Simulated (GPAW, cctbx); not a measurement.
## How far are the atoms of Zn3CdS4 from free atoms?

Question: by how much does bonding change the structure factors of Zn3CdS4?

The cell is our own: ordered zincblende alloy in the eight-atom cube, 1 of 4 Zn sites given to Cd. All numbers below are calculated.

**1. Relax the structure**

The density hangs on the geometry, so cell and atoms are relaxed first, with the symmetry held. The cutoff is set higher than for the density because stress converges slowly with plane waves.

Settings: GPAW 26.7.0, PBE, 650 eV, 4×4×4 k-points, Fermi–Dirac width 0.02 eV, BFGS to 0.02 eV/Å.

```text
cell
1.0
     5.572500000    0.000000000    0.000000000
     0.000000000    5.572500000    0.000000000
     0.000000000    0.000000000    5.572500000
Cd S Zn
1 4 3
Direct
0.000000000 0.000000000 0.000000000
0.250000000 0.250000000 0.250000000
0.250000000 0.750000000 0.750000000
0.750000000 0.250000000 0.750000000
0.750000000 0.750000000 0.250000000
0.000000000 0.500000000 0.500000000
0.500000000 0.000000000 0.500000000
0.500000000 0.500000000 0.000000000
```

```console
$ OMP_NUM_THREADS=1 mpirun -n 4 gpaw python run.py > gpaw.log
```

```text
BFGS:    0      -26.699320        1.442930
BFGS:    1      -26.806418        1.154353
BFGS:    2      -27.013503        0.137174
BFGS:    3      -27.016965        0.056455
...
BFGS:    6      -27.017821        0.032539
BFGS:    7      -27.018062        0.025189
BFGS:    8      -27.018165        0.008246
cell  5.5618 5.5618 5.5618  90.00 90.00 90.00
volume 172.045 A^3, largest force 0.005 eV/A, largest stress 0.01 GPa
```

After 8 steps the volume has changed by -0.6 % and the energy by -0.319 eV; the largest stress left is 0.01 GPa. It took 3.6 min on 4 cores of Arm Neoverse V1 (shared host), peak memory 1.2 GiB.

Relaxed structure: P-43m (no. 215), a = 5.5618 Å, b = 5.5618 Å, c = 5.5618 Å, α = 90.00°, β = 90.00°, γ = 90.00°.

| atom | mult. | x | y | z |
| --- | --- | --- | --- | --- |
| Cd1 | 1 | 0 | 0 | 0 |
| Zn1 | 3 | 0 | 1/2 | 1/2 |
| S1 | 4 | 0.2621 | 0.2621 | 0.2621 |

**2. Density and charge transfer**

X-rays see the whole electron density, so the PAW density is rebuilt with its core regions. Subtracting spherical free atoms from the same code cancels the cores and leaves the deformation density Δρ, the part due to bonding.

Settings: PBE, 600 eV, 4×4×4 k-points, Fermi–Dirac width 0.02 eV; primitive cell of 8 atoms.

```console
$ OMP_NUM_THREADS=1 mpirun -n 4 gpaw python run.py > gpaw.log
```

```text
|iter:   1|       0s |  -28.488373 | +0.63 |       |
|iter:   2|       1s |  -28.265324 | -0.27 | -1.16 |
|iter:   3|       2s |  -27.039347 | -0.46 | -1.21 |
...
|iter:  15|      16s |  -27.012387c| -7.07 | -6.14c|
|iter:  16|      17s |  -27.012387c| -7.37 | -6.35c|
|iter:  17|      18s |  -27.012387c| -7.89c| -6.91c|
```

```text
grid (64, 64, 64)  electrons 202.000  moved by bonding 1.760 e
deformation density beyond 0.5 A of the nuclei: max 0.133, min -0.076 e/A^3
atom        x       y       z   Voronoi charge  moment
Cd1    0.0000  0.0000  0.0000      0.346       0.00
Zn2    0.0000  0.5000  0.5000      0.292       0.00
Zn3    0.5000  0.0000  0.5000      0.292       0.00
Zn4    0.5000  0.5000  0.0000      0.292       0.00
S 5    0.2621  0.2621  0.2621     -0.306       0.00
S 6    0.2621  0.7379  0.7379     -0.306       0.00
S 7    0.7379  0.2621  0.7379     -0.306       0.00
S 8    0.7379  0.7379  0.2621     -0.306       0.00
mean inner potential of superposed free atoms 13.124 V
total magnetic moment 0.000 muB
```

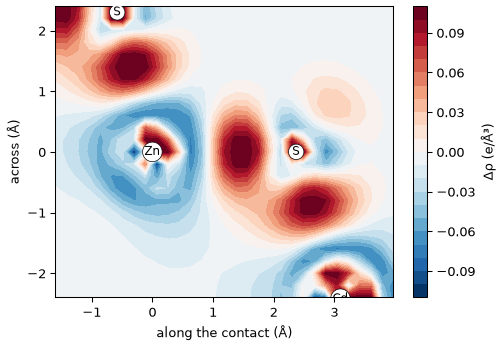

Deformation density in a plane through the shortest contact of the Zn atom at the origin; red gains electrons, blue loses them.

S gains most (-0.31 e) and Cd loses most (+0.35 e); S is the most electronegative element, but the order of the others doesn't follow electronegativity. Such charges fall far short of formal ones, since overlapping free atoms already put density on their neighbours. Along the shortest contact from the Zn atom at the map's origin, Zn–S at 2.37 Å, Δρ is +0.09 e/Å³ at the midpoint and highest, +0.13, 1.47 Å from Zn (points within 0.5 Å of a nucleus left out): a bond charge, the mark of covalency, pulled towards S. At the midpoints of other shortest contacts it is +0.06 (Cd–S, 2.52 Å) e/Å³. Point values carry grid noise of about 0.01 e/Å³. The run needed 17 iterations, 26 s.

**3. From the density to structure factors**

The Fourier components of Δρ, added to those of the free atoms, give the static X-ray structure factors; the Mott–Bethe relation turns them into the Fourier components V of the potential that fast electrons feel.

```text
static structure factors of the conventional cell: F in electrons, V (Mott-Bethe) in volts
   h  k  l      d  |F| table  |F| free   |F| DFT   change   |V| free  |V| DFT  change %
   0  1  0  5.5618    12.664    12.685    12.605   -0.080     0.384    0.450     17.1
   0  1  1  3.9328    16.615    16.629    16.647    0.018     0.716    0.709     -1.0
   1  1  1  3.2111   129.017   128.996   129.042    0.046     6.462    6.395     -1.0
   0  2  0  2.7809    69.028    68.792    68.066   -0.727     1.224    1.374     12.2
   0  2  1  2.4873    17.948    17.985    18.028    0.043     0.793    0.785     -0.9
   1  2  1  2.2706    15.327    15.375    15.378    0.003     0.670    0.669     -0.1
   0  2  2  1.9664   141.232   140.850   140.645   -0.205     6.149    6.170      0.3
   1  2  2  1.8539    10.314    10.391    10.471    0.080     0.272    0.264     -2.6
   0  3  0  1.8539    21.717    21.815    21.820    0.005     0.973    0.972     -0.0
   0  3  1  1.7588    12.180    12.267    12.318    0.051     0.382    0.378     -1.1
   1  3  1  1.6769   102.013   101.596   101.370   -0.225     3.782    3.802      0.5
   2  2  2  1.6056    59.384    58.893    59.254    0.361     1.187    1.163     -2.0
   0  3  2  1.5426     4.350     4.430     4.498    0.067     0.044    0.049      9.6
   1  3  2  1.4865    13.454    13.537    13.580    0.042     0.462    0.460     -0.3
```

The largest X-ray change is -0.73 e on 020, 1.1 % of |F|. For electrons V goes as (Z − F)/g², so a change of F counts against Z − F, which is small at low angle and wherever the atoms' terms cancel: |V| of 010 moves by +17.1 % (0.38 to 0.45 V) against -0.6 % in |F|. The last three rows still change by up to 0.36 e; the table stops while the angles are still low. The tabulated Hartree–Fock atoms differ from the free DFT atoms by up to 0.49 e, so the choice of reference atom matters too.

**4. Answer**

Bonding moves 1.76 e in the primitive cell of Zn3CdS4 and changes the structure factors of the conventional cell in the table above by at most 0.73 e (020, 1.1 %), and among reflections above 2 % of the strongest by up to 1.5 % (032). The shortest bond, Zn–S, has Δρ = +0.09 e/Å³ at its midpoint, a covalent bond charge. Limits: static density, frozen cores, no spin–orbit coupling.

[Outputs are excerpts: Python notices, other lines and further rows are left out; steps that failed or that the build refused (PBEsol, TPSS) are not shown.]

[Logs are printed without paths, hosts, clocks, repeated set-up lines and the standing remarks that a program may print on its own settings, such as how far it seeks lower states.]
